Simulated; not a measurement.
# Where in k electrons pass: Ir(111) / 2 x (2 Rh(111), 2 Ir(111)) / Ir(111)

Electrons pass Ir(111) / 2 x (2 Rh(111), 2 Ir(111)) / Ir(111) along the stacking direction (PBE). Each point is one wave vector in the plane, which is kept on the way through; one spin is counted, at 0.01 eV from the Fermi level. The mesh has 30 × 30 points. All parts share one lattice in the plane, so those that would have another are stretched or squeezed there. The atoms stand where they were built, without relaxation. Spin–orbit coupling is left out.

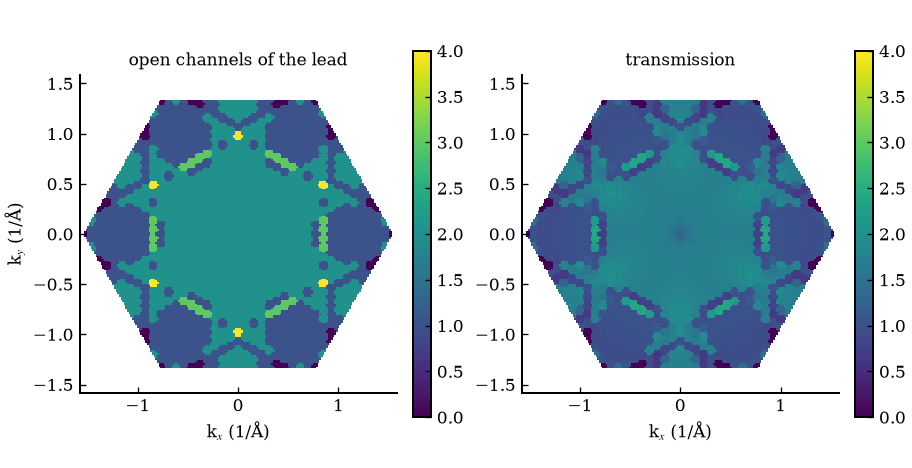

Averaged over the zone the lead offers 1.59 channels a cell and 1.4 pass, 85 %.

Unless a measurement is named, the values are calculated.

Measured cost: 2.5 min on 4 threads of Arm Neoverse V2, shared host (SCF and transmission, PBE, Ir11Rh4, 15 atoms, k-mesh 16×16×1, cutoff 420 eV).
